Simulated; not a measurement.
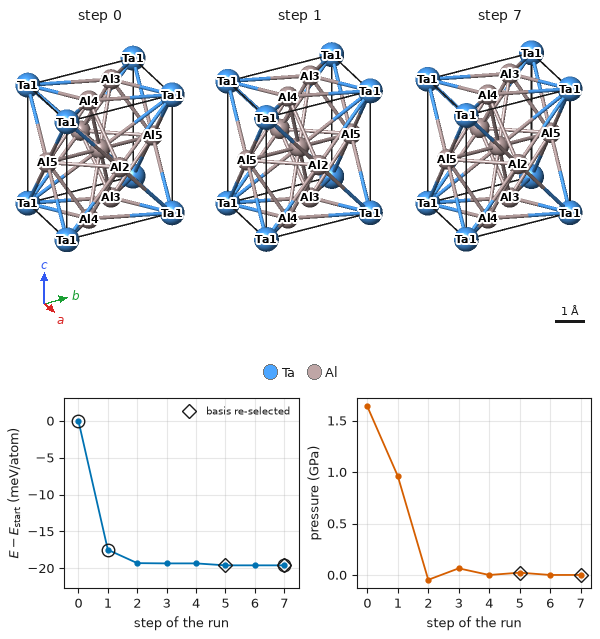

Frames of a relaxation of a crystal of TaAl5 (a generated structure, set up in P6/mmm), marked on the history of the run. Style: ball-and-stick. Shown: the cell of the calculation, slightly off an axis.

Computed with DFT PBE, scalar-relativistic, plane waves, PAW. Set-up: plane-wave cutoff 420 eV; k-point mesh 12 × 12 × 10; occupations gaussian; smearing width 0.1 eV; no spin polarisation; cell and atoms relaxed; force threshold 0.01 eV/Å; at most 80 steps.

Q: What happens along the run?

A: The energy falls by 19.6 meV per atom in 5 accepted moves (7 points after the start). All forces vanish by symmetry, so only the cell relaxes. Pressure: 1.64 GPa at the start and 0.00 GPa at the end. At 2 points the geometry stayed and the basis and grid were re-selected for the new cell (energy shift of 0.3 meV per atom at most each time). The atoms keep their places relative to the cell (all moves are under 0.005 Å). The drawn cell changes as follows: a = b 5.192 → 5.116 Å (−1.5 %), c 4.244 → 4.451 Å (+4.9 %); the volume changes by +1.8 %. Among the contacts that change: Al–Al 2.598 → 2.671 Å, Al–Ta 2.998 → 2.954 Å, Al–Al 2.596 → 2.558 Å, Al–Ta 3.353 → 3.391 Å. The space group stays P6/mmm (No. 191). Energy changes below include the shifts from bases selected anew. From step 0 to 1: volume +0.7 %, energy −17.5 meV per atom. From step 1 to 7: volume +1.1 %, energy −2.1 meV per atom.

Timing: the PBE cell relaxation behind this (6 atoms in its input) took 3.6 min of wall time on one thread of Intel Xeon at 2.5 GHz (Skylake/Cascade Lake), with a peak memory of 0.52 GiB. Launch command: `dft run input.yaml --threads 1 --pin off --max-ram 2560MiB --backend cpu --events-out ev --progress --plain --runs-dir out`. The host was shared, so the time is rough. The program was a development build.
